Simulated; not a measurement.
**CH5NO3W (SMILES C[O][W]([NH2])(=[O])=[O]): density, localisation and related maps**

Input file:

```
crystal:
  periodic: [false, false, false]
  atoms:
    - {symbol: C, position_ang: [-2.130356, 0.406548, -0.189896]}
    - {symbol: O, position_ang: [-0.852204, -0.175968, -0.233083]}
    - {symbol: W, position_ang: [0.932358, 0.303774, 0.030586]}
    - {symbol: N, position_ang: [2.025540, -1.292012, 0.216831]}
    - {symbol: O, position_ang: [1.495030, 1.201976, -1.311662]}
    - {symbol: O, position_ang: [1.058485, 1.241652, 1.454279]}
    - {symbol: H, position_ang: [-2.278208, 1.059125, -1.054799]}
    - {symbol: H, position_ang: [-2.259201, 0.988768, 0.726990]}
    - {symbol: H, position_ang: [-2.876262, -0.390752, -0.214923]}
    - {symbol: H, position_ang: [2.585221, -1.668290, -0.533395]}
    - {symbol: H, position_ang: [2.299589, -1.674800, 1.109081]}
basis:
  gaussian: {orbitals: def2-TZVPP}
hamiltonian: {xc: pbe0, dispersion: d4}
output: {orbitals: {seedname: orbitals}}
```

Command:

```sh
dft run in.yaml --threads 2 --pin off --events-out ev --progress --plain --max-ram 31744MiB --backend cuda --devices 0, --max-vram 18GiB
```

Geometry: PBE0-D4/def2-TZVP; core potentials replace the inner electrons of W.

Level of theory: RKS PBE0-D4/def2-TZVPP.

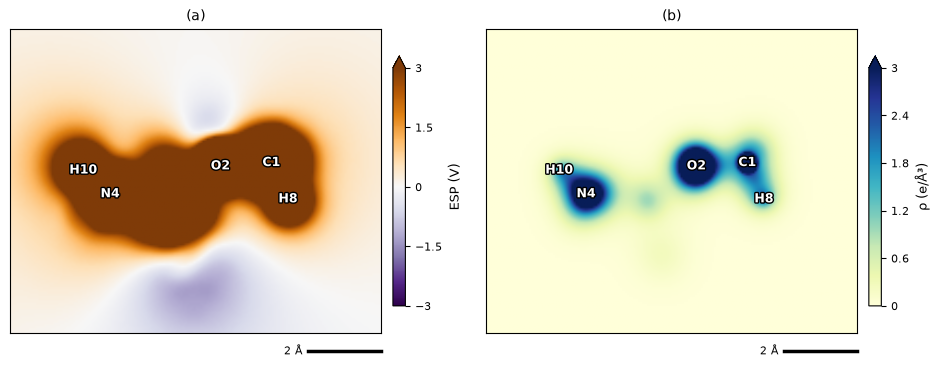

Figure 1. (a) electrostatic potential; (b) electron density on the plane of atoms O2, C1 and H8.

> What does the map show?

The section cuts through C, O, N and H sites. C–O (1.41 Å): ρ at the midpoint is about 2 e/Å³, with its minimum of 1.7 e/Å³ about 0.5 Å from C. N–H (1.01 Å): ρ at the midpoint is about 2.9 e/Å³. C–H (1.09 Å): ρ is about 2.1 e/Å³ halfway. In this plane, outside the dense part of the molecule, the potential is most negative (−1.3 V) near O6, which lies off the plane.

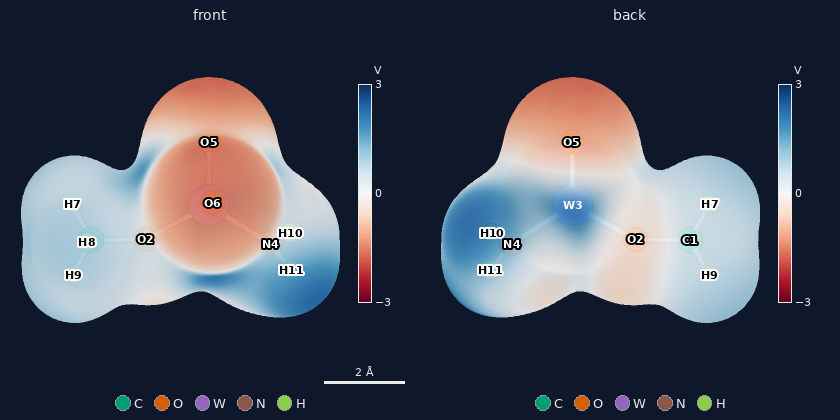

Figure 2. The molecular electrostatic potential painted on the density surface at 0.002 e/bohr³, seen from the front and from behind; the colour scale runs from red (negative) to blue (positive).

> Where is the surface potential most negative and most positive?

The most negative region (about −1.6 V, or −37 kcal/mol for a unit charge) lies over O5 and O6, the most positive (about +2.3 V, or +53 kcal/mol for a unit charge) over H10 and H11.

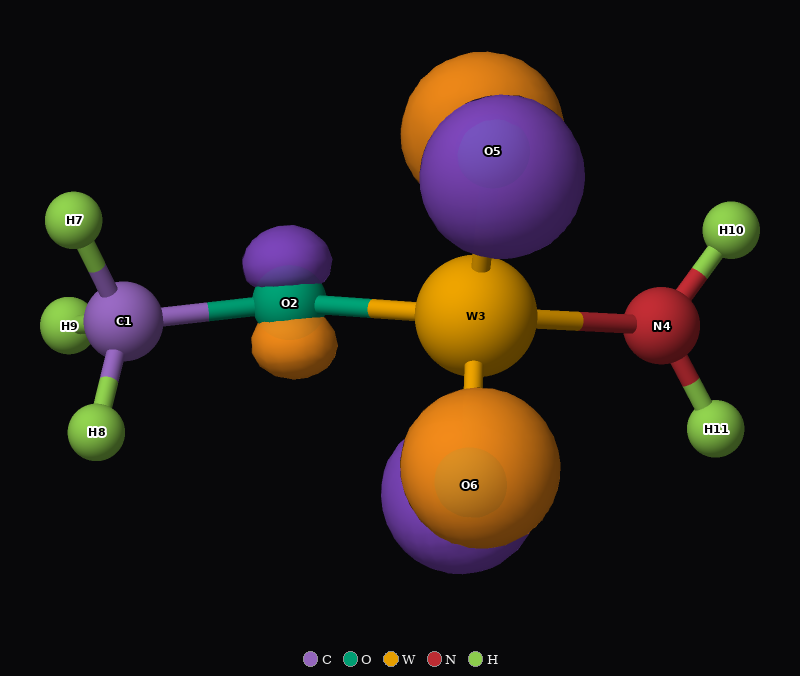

Figure 3. The HOMO−1 at ±0.2 Å⁻³ᐟ² (orange and purple are the two phases), seen from one side.

> What is the character of this orbital?

By Hirshfeld shares it lies mainly on O5 (about 45 %) and O6 (about 40 %); largely a combination of lone pairs on O5 and O6. Its energy is −8.54 eV.
